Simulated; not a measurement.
**C4H9Cl (2-chlorobutane): HF/cc-pVDZ**

What is the vertical singlet–triplet gap of C4H9Cl (2-chlorobutane) at HF/cc-pVDZ? 

Program for the calculation: unnamed code.

43 further runs of the same task are left out: 43 set aside as unsound or not needed. Runs told in other sessions of the task aren't counted.

## Step 1: Starting point

The species is C4H9Cl (14 atoms), meant as a singlet with charge 0. As SMILES, `CCC(C)Cl`. The shape is that of a PBE0-D4/def2-TZVP optimisation. This is one conformer, not always the lowest.

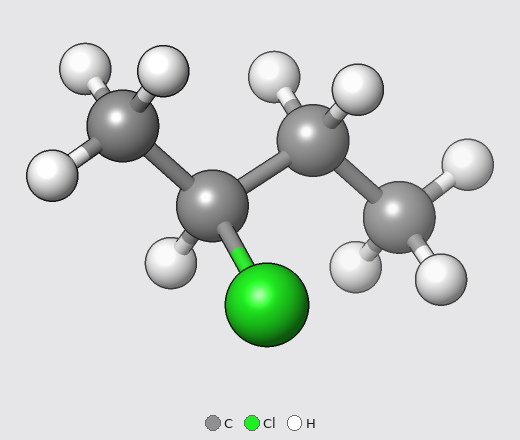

Viewed from a chosen angle; carbon grey, chlorine green, hydrogen white.

## Step 2: The energy at HF/cc-pVDZ

molecule.yaml

```yaml
crystal:
  periodic: [false, false, false]
  atoms:
    - symbol: C
      position_ang: [-0.898350, 1.693310, 0.352980]
    - symbol: C
      position_ang: [0.152250, 0.603810, 0.447270]
    - symbol: C
      position_ang: [-0.121750, -0.611390, -0.415580]
    - symbol: C
      position_ang: [0.878330, -1.723800, -0.207410]
    - symbol: Cl
      position_ang: [-0.120760, -0.144680, -2.159400]
    - symbol: H
      position_ang: [-0.659980, 2.522130, 1.022450]
    - symbol: H
      position_ang: [-0.965140, 2.086800, -0.662610]
    - symbol: H
      position_ang: [-1.885540, 1.313510, 0.630810]
    - symbol: H
      position_ang: [0.222130, 0.245090, 1.481460]
    - symbol: H
      position_ang: [1.139670, 0.999590, 0.188160]
    - symbol: H
      position_ang: [-1.136720, -0.973550, -0.235740]
    - symbol: H
      position_ang: [0.845260, -2.056610, 0.834090]
    - symbol: H
      position_ang: [1.890510, -1.377260, -0.426300]
    - symbol: H
      position_ang: [0.660080, -2.576950, -0.850190]
basis:
  gaussian: {orbitals: cc-pVDZ}
hamiltonian: {xc: hf}
accuracy: high
output: {orbitals: {seedname: orbitals}}
```

Launch:

```bash
$ dft run molecule.yaml --threads 1 --pin off --max-ram 3480MiB --events-out events.jsonl --progress --plain --runs-dir runs
```

The program printed:

```text
Warning: RAYON_NUM_THREADS=1 ignored (pool sized by the plan → 1); use --threads N
Functional definition: HF
  name "HF"
  exchange = exact_x
  correlation = 0
2977 factors; integrals over basis functions are off by at most 4.0e-9 eV
mean field evaluation 1: about -16765.8044 eV, gradient 2.9e1 eV
mean field evaluation 2: about -16765.9956 eV, gradient 2.9e1 eV
mean field evaluation 4: about -16768.6166 eV, gradient 3.0e0 eV
mean field evaluation 8: about -16768.6477 eV, gradient 1.3e-1 eV
mean field -16768.64773067 eV, -616.2364379044 hartree, gradient 5.0e-8 eV, S^2 0.000000; 0 other end points of the search recorded, 0 dependent functions left out
reference -16768.64773067 eV, -616.2364379044 hartree; 25, 25 occupied and 94, 94 virtual orbitals, 2977 factors
Total energy: -16768.64773067 eV, -616.2364379044 hartree
```

Wall time 5.7 s (1 thread of Intel Xeon Platinum 8488C (Sapphire Rapids), shared host); peak memory 0.48 GiB.

## Step 3: The triplet at the same level

molecule.yaml

```yaml
crystal:
  periodic: [false, false, false]
  atoms:
    - {symbol: C, position_ang: [-0.898350, 1.693310, 0.352980]}
    - {symbol: C, position_ang: [0.152250, 0.603810, 0.447270]}
    - {symbol: C, position_ang: [-0.121750, -0.611390, -0.415580]}
    - {symbol: C, position_ang: [0.878330, -1.723800, -0.207410]}
    - {symbol: Cl, position_ang: [-0.120760, -0.144680, -2.159400]}
    - {symbol: H, position_ang: [-0.659980, 2.522130, 1.022450]}
    - {symbol: H, position_ang: [-0.965140, 2.086800, -0.662610]}
    - {symbol: H, position_ang: [-1.885540, 1.313510, 0.630810]}
    - {symbol: H, position_ang: [0.222130, 0.245090, 1.481460]}
    - {symbol: H, position_ang: [1.139670, 0.999590, 0.188160]}
    - {symbol: H, position_ang: [-1.136720, -0.973550, -0.235740]}
    - {symbol: H, position_ang: [0.845260, -2.056610, 0.834090]}
    - {symbol: H, position_ang: [1.890510, -1.377260, -0.426300]}
    - {symbol: H, position_ang: [0.660080, -2.576950, -0.850190]}
basis:
  gaussian:
    orbitals: cc-pVDZ
magnetization:
  spin_polarized: true
  initial_magnetization: 2
hamiltonian:
  xc: hf
accuracy: high
output: {orbitals: {seedname: orbitals}}
```

Launch:

```bash
$ dft run molecule.yaml --threads 1 --pin off --max-ram 3480MiB --events-out events.jsonl --progress --plain --runs-dir runs
```

The program printed:

```text
Warning: RAYON_NUM_THREADS=1 ignored (pool sized by the plan → 1); use --threads N
Functional definition: HF
  name "HF"
  exchange = exact_x
  correlation = 0
2977 factors; integrals over basis functions are off by at most 4.0e-9 eV
mean field evaluation 1: about -16757.3692 eV, gradient 2.1e1 eV
mean field evaluation 2: about -16757.5916 eV, gradient 2.1e1 eV
mean field evaluation 4: about -16761.1833 eV, gradient 4.2e0 eV
mean field evaluation 8: about -16761.6629 eV, gradient 4.6e-1 eV
mean field evaluation 16: about -16761.6740 eV, gradient 3.7e-3 eV
mean field evaluation 32: about -16761.6620 eV, gradient 1.1e-1 eV
mean field evaluation 64: about -16761.6410 eV, gradient 8.1e-1 eV
mean field evaluation 96: about -16761.6253 eV, gradient 9.7e-1 eV
mean field evaluation 128: about -16761.6740 eV, gradient 3.5e-2 eV
mean field -16761.67405777 eV, -615.9801601523 hartree, gradient 2.2e-8 eV, S^2 2.015708; 2 other end points of the search recorded, 0 dependent functions left out
reference -16761.67405777 eV, -615.9801601523 hartree; 26, 24 occupied and 93, 95 virtual orbitals, 2977 factors
Total energy: -16761.67405777 eV, -615.9801601523 hartree
```

Run time: 21 s. Hardware: 1 thread of Intel Xeon Platinum 8488C (Sapphire Rapids), shared host; peak memory 0.62 GiB.

## Step 4: Outcome

Level: HF/cc-pVDZ.

| quantity | value |
| --- | --- |
| singlet: total energy | -616.23644 Eh |
| singlet: HOMO energy | -11.50 eV |
| singlet: LUMO energy | 4.79 eV |
| singlet: HOMO–LUMO gap | 16.29 eV |
| triplet: total energy | -615.98016 Eh |
| triplet: HOMO energy (highest over α and β) | -4.50 eV |
| triplet: LUMO energy (lowest over α and β) | -1.01 eV |
| triplet: ⟨S²⟩ | 2.016 |
| vertical energy of the triplet above the singlet | 6.974 eV |

What this shows: At this shape the triplet lies 6.97 eV (673 kJ/mol) above the singlet.
